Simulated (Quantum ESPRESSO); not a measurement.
# Dipole at the next field: 1T-SnF2, 2 layers, AA' stacking

Method. Quantum ESPRESSO 7.5, PBE, GBRV ultrasoft; sawtooth field along the normal with dipole correction, ions clamped, threshold 1e-9 Ry; cell area 13.512 Å².

```tsv
field (V/Å)	dipole (e Å a cell)
0	−0.04081
0.1	−0.00146
0.2	0.03779
```

To predict: What is the dipole at 0.4 V/Å, and what electrostatic thickness 4πα/A follows from the rows?

By hand: The slope is (0.03779 − (−0.04081))/0.2 = 0.3930 e Å²/V, so 4πα/A = 180.95 × 0.3930/13.512 = 5.26 Å. Linear response gives p = −0.04081 + 0.3930 × (0.4) = 0.11639 e Å; a parabola through the three rows gives 0.11599.

**The withheld run.** p = 0.11648 e Å. The line misses by 0.1 % of the induced dipole and the parabola by 0.3 %. The response is linear over this range.

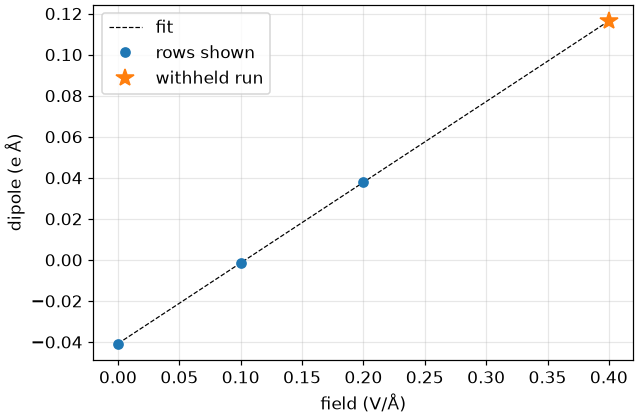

The rows shown, the fit and the withheld run.

**Limits.** Electrons alone respond; local and semilocal functionals tend to overscreen.

Wall times in the study that this comes from, which may hold more runs than are used here (Quantum ESPRESSO's pw.x, SCF, PBE, SnF2, 6 atoms, k-mesh 12×12×1, cutoff 40 Ry): 4 runs, 2 to 2.3 min each, on 4 MPI ranks of Arm Neoverse V1, shared host.

[Logs are printed without paths, hosts, clocks, repeated set-up lines and the standing remarks that a program may print on its own settings, such as how far it seeks lower states.]
